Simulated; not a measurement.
**AgC (built on the sites of a database entry of LiC): phonon inputs changed**

Aim: a phonon run on AgC (built on the sites of a database entry of LiC) at the usual settings, then tests of other inputs against it.

Main program and level: unnamed code; DFT PBEsol, scalar-relativistic, plane waves, PAW.

The structure was built from a prototype and need not be the compound's stable phase.

## Step 1: The structure

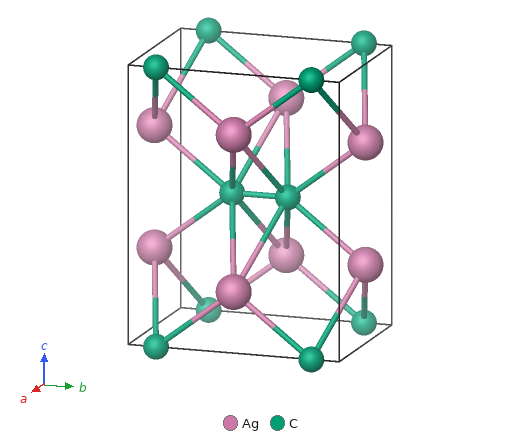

The cell as given, slightly off an axis (silver pink, carbon teal). This picture shows the conventional cell, with its axes. Some periodic images of atoms are drawn too.

## Step 2: Linear response at the zone centre

The cell comes from relaxations at this level that are not shown. The zone centre comes first: it holds the modes that light can see, as far as symmetry allows. The response to a homogeneous field gives the Born charges and the dielectric tensor, and its change with displacement the Raman tensors.

Contents of input.yaml:

```yaml
crystal:
  lattice:
    - [-1.7688297355, 2.4311252539, 3.1367103838]
    - [1.7688297355, -2.4311252539, 3.1367103838]
    - [1.7688297355, 2.4311252539, -3.1367103838]
  atoms:
    - { symbol: Ag, position: [0.7188214507, 0.2188214507, 0.5] }
    - { symbol: Ag, position: [0.2811785493, 0.7811785493, 0.5] }
    - { symbol: C, position: [0.1319706291, 0.0, 0.1319706291] }
    - { symbol: C, position: [0.8680293709, 0.0, 0.8680293709] }
kpoints:
  mp_grid: { grid: [8, 8, 8] }
hamiltonian:
  xc: pbesol
scf:
  occupations: { method: fixed }
output:
  eigenvalues: true
phonons:
  method: dfpt
  dielectric: true
  rigid_motions: translations
  raman: true
```

On the command line:

```bash
$ dft run input.yaml --threads 8 --pin off --max-ram 14336MiB --backend cpu --events-out ev --progress --plain --runs-dir out
```

Numbers of over 12 decimals in the logs are rounded to 6 here.

What it wrote:

```text
Engine: dft, x86_64-unknown-linux-gnu
Pseudopotentials: kind: paw
Pseudopotential: Ag, paw, valence charge 19, recommended cutoff 420 eV (normal), Ag.paw
Pseudopotential: C, paw, valence charge 4, recommended cutoff 420 eV (normal), C.paw
Functional definition: PBEsol
  exchange = pbesol_x
  correlation = pbesol_c
Crystal: 4 atoms, lattice volume = 53.955 Å³
Basis set: ecut = 420 eV, 1047 PW (Γ), exchange–correlation on 60×60×60 points (8 copies of the dense FFT grid, shifted against one another)
Bands: 28, of which v1, the nominal top of the filled ones, is band 23 counted from 1 (22 counted from 0)
Symmetry: 8 space group operations
k-points: 260 of 512 (irreducible under 1 space group operation, time reversal used)
Non-local potential: Ag, projectors of the file, l = 0: 3, l = 1: 2, l = 2: 2, l = 3: 1
Non-local potential: C, projectors of the file, l = 0: 2, l = 1: 2, l = 2: 1
PAW form: soft (Blöchl's): semilocal exchange-correlation on the pseudo side does not see the compensation charge
PAW frozen core: Ag, regenerated for the run's functional, and the local potential with it (the file was generated under x = pbe(κ = 0.804, μ = 0.219515), c = pbe(β = 0.066725))
PAW frozen core: C, regenerated for the run's functional, and the local potential with it (the file was generated under x = pbe(κ = 0.804, μ = 0.219515), c = pbe(β = 0.066725))
PAW one-centre angular grid: Ag, 590 points (default); XC on 64 Gauss nodes
PAW one-centre angular grid: C, 110 points (default); XC on 64 Gauss nodes
Initial density: superposition of atomic densities (neutral atoms: chi_scale 0, normalization atom), corrected by the library's trained network
Initial wavefunctions: pseudopotential atomic-orbital guess
Functional: x = pbesol(κ = 0.804, μ = 0.123457), c = pbesol(β = 0.046)
SCF iter   1: F=—  HF=-15533.924823 eV  |F-HF|=—  |Δ(HF+E_count)|=         —  Δρ=1.33e-2  dr2=1.01e-1  ethr=1.77e-3  ⟨swp⟩=4.0  Hψ=22177  notcnv=0  defer=615
preconditioner: auto → none  [insulator: Δε(μ)=0.639 eV  Ē_g=9.656 eV  n_scr=16 (ndim 8)  ℏωp=27.7 eV  f_vac=0.029  ε∞_Penn≈9.2]
SCF iter   2: F=—  HF=-15533.896043 eV  |F-HF|=—  |Δ(HF+E_count)|=   2.88e-2  Δρ=3.60e-3  dr2=3.70e-3  ethr=2.20e-4  ⟨swp⟩=2.0  Hψ=13629  notcnv=0  defer=769
SCF iter   3: F=—  HF=-15533.895119 eV  |F-HF|=—  |Δ(HF+E_count)|=   9.24e-4  Δρ=1.34e-3  dr2=4.25e-4  ethr=8.05e-6  ⟨swp⟩=2.0  Hψ=11835  notcnv=0  defer=780
SCF iter   4: F=—  HF=-15533.895299 eV  |F-HF|=—  |Δ(HF+E_count)|=   1.80e-4  Δρ=7.46e-4  dr2=3.02e-4  ethr=9.23e-7  ⟨swp⟩=2.0  Hψ=11425  notcnv=0  defer=780
SCF iter   5: F=—  HF=-15533.895239 eV  |F-HF|=—  |Δ(HF+E_count)|=   5.99e-5  Δρ=1.25e-4  dr2=3.09e-6  ethr=6.57e-7  ⟨swp⟩=2.0  Hψ=10635  notcnv=0  defer=346
SCF iter   6: F=—  HF=-15533.895243 eV  |F-HF|=—  |Δ(HF+E_count)|=   3.57e-6  Δρ=2.96e-5  dr2=1.96e-7  ethr=6.71e-9  ⟨swp⟩=2.0  Hψ=10701  notcnv=0  defer=260
SCF iter   7: F=—  HF=-15533.895243 eV  |F-HF|=—  |Δ(HF+E_count)|=   2.06e-7  Δρ=7.37e-6  dr2=9.26e-9  ethr=4.25e-10  ⟨swp⟩=2.0  Hψ=10727  notcnv=0  defer=260
SCF iter   8: F=—  HF=-15533.895243 eV  |F-HF|=—  |Δ(HF+E_count)|=   8.61e-9  Δρ=8.36e-7  dr2=1.53e-10  ethr=2.01e-11  ⟨swp⟩=2.0  Hψ=10533  notcnv=0  defer=260
SCF iter   9: F=-15533.895243 eV  HF=-15533.895243 eV  |F-HF|=5.46e-12  |Δ(HF+E_count)|=  2.73e-11  Δρ=1.68e-7  dr2=5.88e-12  ethr=1.00e-12  ⟨swp⟩=11.0  Hψ=39578  notcnv=0
SCF 1 converged in 9 iterations: F = -15533.895243 eV  dr2 = 5.88e-12
  greatest PAW one-centre occupation: 1.001 electrons in one spin orbital (limit 2), on the Ag atom at site 1 (counted from 0), in its partial waves of l = 0
NSCF: frozen V_eff on 4 k-points
DFPT response loops at Γ: preconditioner auto → Resta (q_TF=auto, 2.657 Å⁻¹)  ε∞=9.1 (no band partly filled); β = 1.00, the filter's whole step (`scf.mixing.beta` (0.50) is not read by the response loops at its default; to damp them type it under 1.00, their step now; it binds the ground state too); Broyden in place of MSR1
── the response to a field inside a basis, on 10×12×12 k-points: an SCF that follows is theirs, and a resumed run solves both again ──
Bands: 24, of which v1, the nominal top of the filled ones, is band 23 counted from 1 (22 counted from 0)
k-points: 720
Initial density: handed on by an earlier stage of this run
Initial wavefunctions: pseudopotential atomic-orbital guess (no wavefunctions were taken with the density)
Eigensolver: Dense (720 Hₖ)
SCF iter   1: F=—  HF=-15533.884763 eV  |F-HF|=—  |Δ(HF+E_count)|=         —  Δρ=3.25e-4  dr2=8.65e-6  ethr=1.00e-1
preconditioner: auto → none  [insulator: Δε(μ)=0.723 eV  Ē_g=7.368 eV  n_scr=16 (ndim 8)  ℏωp=27.7 eV  f_vac=0.025  ε∞_Penn≈15.1]
SCF iter   2: F=—  HF=-15533.884769 eV  |F-HF|=—  |Δ(HF+E_count)|=   5.97e-6  Δρ=1.60e-4  dr2=3.35e-6  ethr=1.88e-8
SCF iter   3: F=—  HF=-15533.884771 eV  |F-HF|=—  |Δ(HF+E_count)|=   2.12e-6  Δρ=7.64e-5  dr2=1.44e-6  ethr=7.28e-9
SCF iter   4: F=—  HF=-15533.884771 eV  |F-HF|=—  |Δ(HF+E_count)|=   1.13e-7  Δρ=8.49e-6  dr2=1.35e-8  ethr=3.13e-9
SCF iter   5: F=—  HF=-15533.884771 eV  |F-HF|=—  |Δ(HF+E_count)|=   6.70e-9  Δρ=2.23e-6  dr2=2.08e-9  ethr=2.94e-11
SCF iter   6: F=-15533.884771 eV  HF=-15533.884771 eV  |F-HF|=3.64e-12  |Δ(HF+E_count)|=  5.00e-10  Δρ=1.91e-7  dr2=1.10e-11  ethr=4.51e-12
SCF 1 converged in 6 iterations: F = -15533.884771 eV  dr2 = 1.10e-11
DFPT response loops at Γ: mixed as the last ones told, above
DFPT response loops at Γ: mixed as the last ones told, above
WARN: field response: ε∞ stands inside a basis, on 10×12×12 points; the force constants stand on the 8×8×8 k-mesh, whose period is 9.62 times the interband length at k = (0.0000, 0.0000, 0.0000), direct gap 0.730 eV, under 14: take them and everything formed from them as unconverged, and compare with a denser kpoints.mp_grid
SCF converged after 9 iterations
Free energy (F): -15533.895243 eV
Harris-Foulkes:  -15533.895243 eV  (|F-HF|=5.46e-12)
Internal energy: -15533.895243 eV  (E = F + TS)
E sigma→0 (E₀):  -15533.895243 eV
Fermi energy:    12.160150 eV
--- Per-component energies (eV) ---
  E_band       = -588.438480
  E_kinetic    = 1225.076142
  E_local      = -5449.124490  (includes V_loc(G=0)·N_el)
  E_nonlocal   = 223.283111
  E_hartree    = 2415.391942
  E_xc         = -459.077734
  E_vxc        = -582.485733  (∫ρ·V_xc dr)
  E_paw        = -7860.115456  (= ΣΔE_a)
  E_vpaw       = -835.972036  (= ΣTr[D̂ρ^β])
  E_aug_tail   = 0.000615  (compensation charges beyond the density's cutoff)
  E_ewald      = -5630.017052
  E_core_change = 0.687679  (= ΣΔE_core)
  E_smearing   = -0.000000  (= −TS)
  E_closure    = 0.000000  (closes the sum)
  Σ components = -15533.895243   (vs F -15533.895243, Δ=0.00e0)
--- Band table (eV; the first three rows and the last of 260) ---
  k-point 0: bands = [... 19 lower, 9.8513, 11.7773, 12.0923, 12.1548, 12.8851, 16.1206, 17.8563, 19.7673, ... 1 higher]
  k-point 1: bands = [... 19 lower, 9.7506, 11.4097, 11.6681, 12.1073, 13.6249, 16.2980, 17.4432, 19.7203, ... 1 higher]
  k-point 2: bands = [... 19 lower, 9.8321, 10.7171, 11.1830, 11.9966, 14.5428, 16.0297, 17.1937, 18.7401, ... 1 higher]
  k-point 259: bands = [... 19 lower, 9.1404, 9.7588, 9.8947, 10.2145, 17.0365, 17.5721, 17.6162, 17.7719, ... 1 higher]
--- Phonons (Γ-DFPT): 6 representative perturbations + reference, on 260 of 512 k-points (Σ response iterations 20) ---
  k mesh reduced under 1 symmetry operation, with k and −k counted as one. Each operation leaves every solved perturbation unchanged. A smaller set is not considered because the run solves the response to a homogeneous field
  ASR residual: 1.249e-4 → 0.000e0 eV/Å²; symmetrization residual: 3.689e-6 eV/Å²
  ASR residual per site (eV/Å²): 3.08e-5 3.08e-5 1.25e-4 1.25e-4
  Γ frequencies (cm⁻¹): -95.81 0.00 0.00 0.00 57.43 110.06 149.40 155.19 258.24 284.38 289.94 1732.21
  ε∞ (high-frequency dielectric tensor):
        6.243036    -0.000000     0.000000
       -0.000000     9.656224    -0.000000
        0.000000    -0.000000    10.255636
  softest optical mode at Γ: -95.81 cm⁻¹; the repairs (sum rule, projections) moved no ω² at Γ by more than (1.96 cm⁻¹)²
  Born effective charges Z* (e; rows j = field, columns β = displacement):
    site 0:
         0.70596    0.00000   -0.00000
         0.00000    0.52275   -0.00000
        -0.00000   -0.00000    0.97140
    site 1:
         0.70596   -0.00000    0.00000
         0.00000    0.52275   -0.00000
         0.00000    0.00000    0.97140
    site 2:
        -0.70596    0.00000    0.00000
        -0.00000   -0.52275    0.00000
         0.00000    0.00000   -0.97140
    site 3:
        -0.70596   -0.00000   -0.00000
        -0.00000   -0.52275    0.00000
        -0.00000    0.00000   -0.97140
  Z* charge neutrality: 2.640e-3 e pre-enforcement
  solved inside a basis spanned on kpoints, on 10×12×12 k-points transformed towards the longest dipole: ε∞ is read to err by 3.3e-2, Z* by 2.1e-2 e (field_mesh: kpoints solves on kpoints); Z* is corrected for what the basis lacks
  Raman tensors (in the event stream and the table raman_tensors.tsv): an entry may err by 1.6e-1 Å², one of the second-order susceptibility by 1.4e-18 pm/V (basis, points and sum rule); their sum over the sites missed zero by 1.421e-14 Å² ahead of its enforcement
  optical modes at Γ without the LO–TO term, one row a degenerate level:
      ω (cm⁻¹)  modes    IR ((D/Å)²/amu)  static Raman (Å⁴/amu)  depolarisation
        -95.81      1             2.1277                 0.0000               —
         57.43      1             0.0000               113.3643           0.750
        110.06      1             0.0000                90.4781           0.750
        149.40      1             0.0000                86.7966           0.749
        155.19      1             0.0000               114.3018           0.750
        258.24      1             4.0287                 0.0000               —
        284.38      1             1.1667                 0.0000               —
        289.94      1             0.0000               111.6090           0.750
       1732.21      1             0.0000             54027.6415           0.061
  optical modes at Γ + LO–TO along q̂ = [1.0000, 0.0000, 0.0000]:
      ω (cm⁻¹)  modes    IR ((D/Å)²/amu)  static Raman (Å⁴/amu)  depolarisation
         57.43      1             0.0000               113.3643           0.750
         65.52      1             2.1277                 0.0000               —
        110.06      1             0.0000                90.4781           0.750
        149.40      1             0.0000                86.7966           0.749
        155.19      1             0.0000               114.3018           0.750
        258.24      1             4.0287                 0.0000               —
        284.38      1             1.1667                 0.0000               —
        289.94      1             0.0000               111.6090           0.750
       1732.21      1             0.0000             54027.6415           0.061
  optical modes at Γ + LO–TO along q̂ = [0.0000, 1.0000, 0.0000]:
      ω (cm⁻¹)  modes    IR ((D/Å)²/amu)  static Raman (Å⁴/amu)  depolarisation
        -95.81      1             2.1277                 0.0000               —
         57.43      1             0.0000               113.3643           0.750
        110.06      1             0.0000                90.4781           0.750
        149.40      1             0.0000                86.7966           0.749
        155.19      1             0.0000               114.3018           0.750
        258.24      1             4.0287                 0.0000               —
        289.94      1             0.0000               111.6090           0.750
        292.66      1             1.1667                 0.0000               —
       1732.21      1             0.0000             54027.6415           0.061
  optical modes at Γ + LO–TO along q̂ = [0.0000, 0.0000, 1.0000]:
      ω (cm⁻¹)  modes    IR ((D/Å)²/amu)  static Raman (Å⁴/amu)  depolarisation
        -95.81      1             2.1277                 0.0000               —
         57.43      1             0.0000               113.3643           0.750
        110.06      1             0.0000                90.4781           0.750
        149.40      1             0.0000                86.7966           0.749
        155.19      1             0.0000               114.3018           0.750
        284.38      1             1.1667                 0.0000               —
        286.73      1             4.0287                 0.0000               —
        289.94      1             0.0000               111.6090           0.750
       1732.21      1             0.0000             54027.6415           0.061
```

Wall time 11 min (8 threads of Intel Xeon Platinum 8259CL at 2.50GHz (Skylake/Cascade Lake), shared host); peak memory 6 GiB; 84 min of CPU time.

In the SCF lines HF is the Harris–Foulkes energy and dr2 the Hartree energy of the density residual, in eV; the loop may stop once dr2 is under the threshold and the program's other checks hold. Hψ counts applications of the Hamiltonian.

This step gave:

```
gap on the k-mesh                                       : 0.7250 eV
volume per atom                                         : 13.49 Å³
sum-rule residual before enforcement                    : 1.25e-4 eV/Å²
miss of the charge sum rule                             : 0.002640 e
estimated error of the dielectric tensor                : 0.03288
estimated error of the Born charges                     : 0.02094 e
point group                                             : mmm
highest optical mode at the zone centre (no LO-TO term) : 1732 cm⁻¹
lowest optical zone-centre mode                         : -95.81 cm⁻¹
mean high-frequency dielectric constant                 : 8.718
largest Born charge (third of the trace)                : 0.7334 e
top of the zone-centre spectrum with the field          : 1732 cm⁻¹
```

Without the LO-TO term. Patterns of degenerate modes are one choice out of their space. Modes at Γ, with each element's share of the kinetic energy (negative means imaginary):

```csv
mode,frequency (cm⁻¹),symmetry,Ag %,C %
1,-95.8,B3u,10,90
2,0.0,acoustic,90,10
3,0.0,acoustic,90,10
4,0.0,acoustic,90,10
5,57.4,B2g,100,0
6,110.1,B3g,96,4
7,149.4,Ag,100,0
8,155.2,B1g,0,100
9,258.2,B1u,10,90
10,284.4,B2u,10,90
11,289.9,B3g,4,96
12,1732.2,Ag,0,100
```

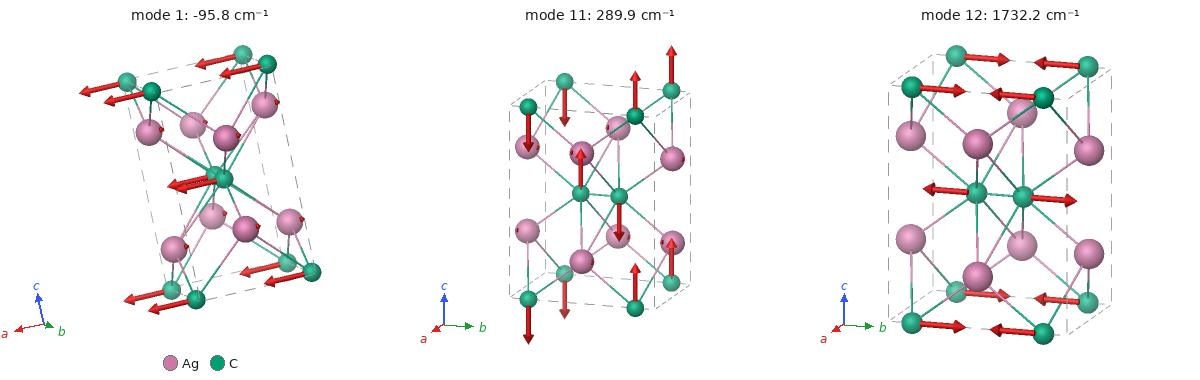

Displacement patterns of modes 1, 11 and 12 at Γ; arrows are exaggerated. Some periodic images of atoms are drawn too.

Before it was imposed, the acoustic sum rule was missed by 1.2e-4 eV/Å² and the charge sum rule by 0.0026 e. Small misses are needed for a sound result but don't prove that mesh and cutoff are converged. The lowest optical mode is imaginary, 95.8i cm⁻¹, so the energy falls along it.

The log warns of the k mesh: “the force constants stand on the 8×8×8 k-mesh, whose period is 9.62 times the interband length at k = (0.0000, 0.0000, 0.0000), direct gap 0.730 eV, under 14: take them and everything formed from them as unconverged”.

[end of part 1 of 2]

[Logs are printed without paths, hosts, clocks, repeated set-up lines and the standing remarks that a program may print on its own settings, such as how far it seeks lower states.]

[Hosts, paths, dates, database ids (printed as entryN), source tags and the programs' standing remarks are cut or masked in the printed files.]
